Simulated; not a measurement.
# SnGeN: the cost of one run

Program: an electronic-structure code. Level of theory: DFT PBE+D3(BJ), scalar-relativistic, plane waves, PAW. These are calculated values, not measurements.

10 further runs of the same task are left out: 2 that didn't finish, 8 set aside as unsound or not needed.

### 1 The structure to begin with

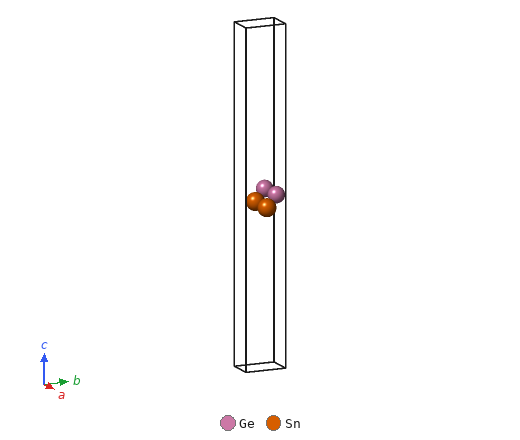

Start, viewed slightly off an axis; germanium pink, tin orange. 2×1×1 cells are drawn.

Structure file:

```cif
data_structure
_symmetry_space_group_name_H-M 'P3m1'
_symmetry_Int_Tables_number 156
_cell_length_a 4.3384
_cell_length_b 4.3384
_cell_length_c 28.0000
_cell_angle_alpha 90.000
_cell_angle_beta 90.000
_cell_angle_gamma 120.000
_cell_volume 456.40
loop_
_atom_site_label
_atom_site_type_symbol
_atom_site_symmetry_multiplicity
_atom_site_Wyckoff_symbol
_atom_site_fract_x
_atom_site_fract_y
_atom_site_fract_z
_atom_site_occupancy
Ge1 Ge 1 b 0.33333 0.66667 0.51388 1
Sn1 Sn 1 c 0.66667 0.33333 0.48612 1
```

This sheet was relaxed beforehand with the same method; its gap on the mesh is 0.21 eV.

### 3 The grid

Atoms count from 1 in the order of the input.

N is moved over the surface cell; relaxed at each place: the height of the adsorbate's atoms; substrate rigid; the origin of the map has the adsorbate above Ge1.

The axes are (1) position of N3 along the first surface vector, from above Ge1: 9 values from 0.000 to 0.889, periodic; (2) position of N3 along the second surface vector, from above Ge1: 9 values from 0.000 to 0.889, periodic.

Relaxed at each point: the height of the adsorbate's atoms; substrate rigid. Points are written as (first, second).

The two vectors of the plane (Å): (4.338, 0.000, 0.000); (-2.169, 3.757, 0.000).

(The set-up runs are not shown.)

### 4 Grid point (6/9, 2/9) of the map's two axes

File input.yaml:

```yaml
crystal:
  lattice:
    - [4.3384064002, 0.0, 0.0]
    - [-2.1692032001, 3.7571701546, 0.0]
    - [0.0, 0.0, 16.2770937328]
  atoms:
    - { symbol: Ge, position: [0.3333333333, 0.6666666667, 0.2934856683] }
    - { symbol: Sn, position: [0.6666666667, 0.3333333333, 0.2457441154] }
    - { symbol: "N", position: [1.0, 0.8888888889, 0.2087184502], spin: 3.0 }
basis:
  ecutwfc: 420
kpoints:
  mp_grid: { grid: [6, 6, 1] }
hamiltonian:
  xc: pbe
  pseudopotentials: { kind: paw, paw: { folder: soft_1 } }
  dispersion: d3bj
scf:
  occupations: { method: gaussian, width: 0.05 }
output:
  forces: true
  eigenvalues: true
  populations: true
magnetization:
  spin_polarized: true
relax:
  adjacent_minimum: "off"
  f_tol: 0.025
  max_steps: 16
  constraints: [{ sites: [0, 1] }, { sites: [2], fix: xy }]
efield:
  axis: 3
  dipole_correction: true
  ramp_width: 0.04
```

Started as:

```console
$ dft run input.yaml --threads 1 --pin off --max-ram 3072MiB --backend cpu --events-out ev --progress --plain --runs-dir out
```

**Question.** How long does this run take on 1 thread of Arm Neoverse V1, shared host, and how much memory does it need?

About 3.1 min, with a peak of 0.58 GiB.
